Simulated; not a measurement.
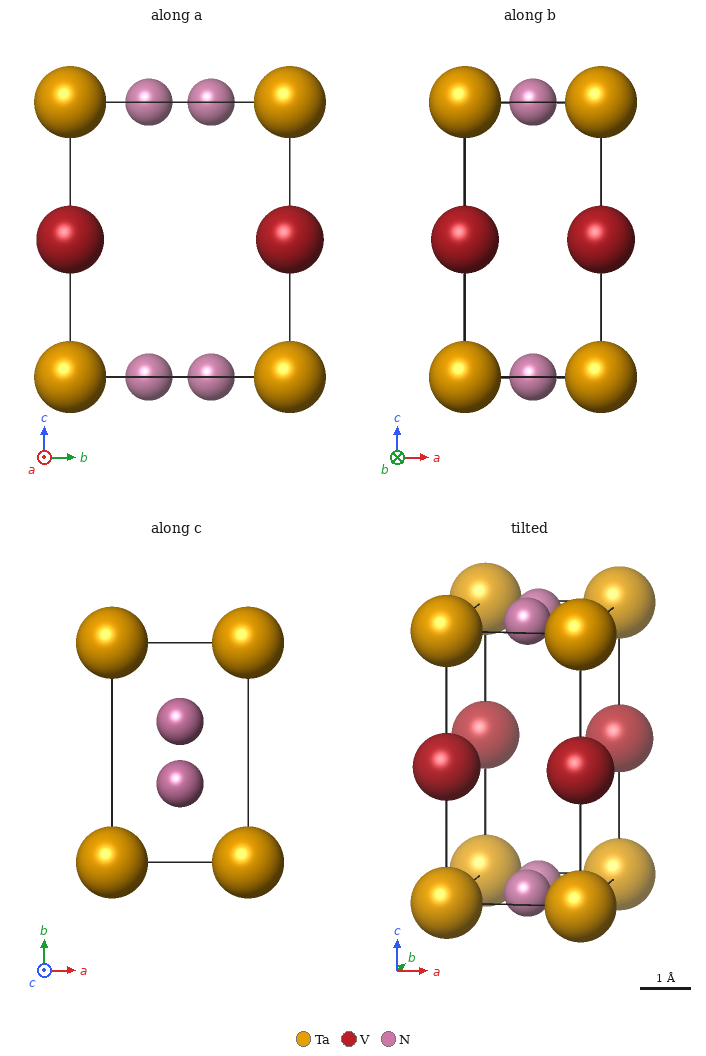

View along the a axis, along the b axis, along the c axis and slightly off an axis, drawn as a spheres-only model. One conventional unit cell is framed, with atoms on its boundary repeated.

Lattice parameters: a = 2.758 Å, b = 4.453 Å, c = 5.572 Å, α = 90.00°, β = 90.00°, γ = 90.00°. Put a along x and b in the xy plane.

Question: Write the structure as a POSCAR file, with free fractional coordinates to two decimals.

Answer:
```
Ta V N
1.0
     2.758    0.000    0.000
     0.000    4.453    0.000
     0.000    0.000    5.572
Ta V N
1 1 2
Direct
  0.00 0.00 0.00
  0.00 0.00 0.50
  0.50 0.64 0.00
  0.50 0.36 0.00
```

The initial geometry was a random cell made by a generator, so it need not be a real form of the compound. Earlier steps of the study, as a rule a relaxation of our own, may have changed the cell and positions, so they can lie some per cent off the listed ones. The program was used for an electronic-structure calculation on it.

Cost: the PBE single point behind this (8 atoms in its input) took 60 s (wall time) on one thread of Arm Neoverse V2, with a peak memory of 0.6 GiB. The host was shared, and the program was a development build.
